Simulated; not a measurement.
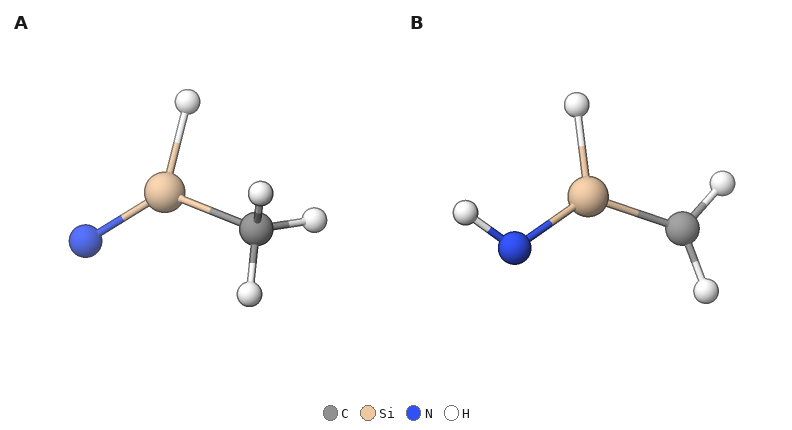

2 stationary structures of one formula. Charge −1, singlet. Geometries: PBE0-D4/def2-TZVPD. Electronic energies: RHF-CCSD(T) (frozen core)/def2-TZVPPD, without zero-point energy. No frequency run is at hand to confirm each as a minimum. Each is one conformer, not always the lowest.

### Rank them by energy, lowest first.

B is lowest (Cs); A lies 82.9 kJ/mol above it.

Give E(B) − E(A) in kJ/mol at these levels too: ωB97M-V/def2-TZVPPD; RHF-CCSD(T) (frozen core)/def2-TZVPPD; PBE0-D4/def2-TZVPD; PBE-D4/def2-TZVPPD; r2SCAN-D4/def2-TZVPPD; PBE0-D4/def2-TZVPPD; B3LYP-D4/def2-TZVPPD.

```csv
level,E(B) − E(A) (kJ/mol)
ωB97M-V/def2-TZVPPD,−101.0
RHF-CCSD(T) (frozen core)/def2-TZVPPD,−82.9
PBE0-D4/def2-TZVPD,−97.5
PBE-D4/def2-TZVPPD,−82.8
r2SCAN-D4/def2-TZVPPD,−93.1
PBE0-D4/def2-TZVPPD,−98.5
B3LYP-D4/def2-TZVPPD,−93.2
```

Timing: 14 timed runs behind this (inputs of 7 atoms) needed 1.8 to 31 s of wall time each (median 3 s), on 2 threads of Intel Xeon Platinum 8259CL. The hosts were shared, so the times are rough. The program was a development build.
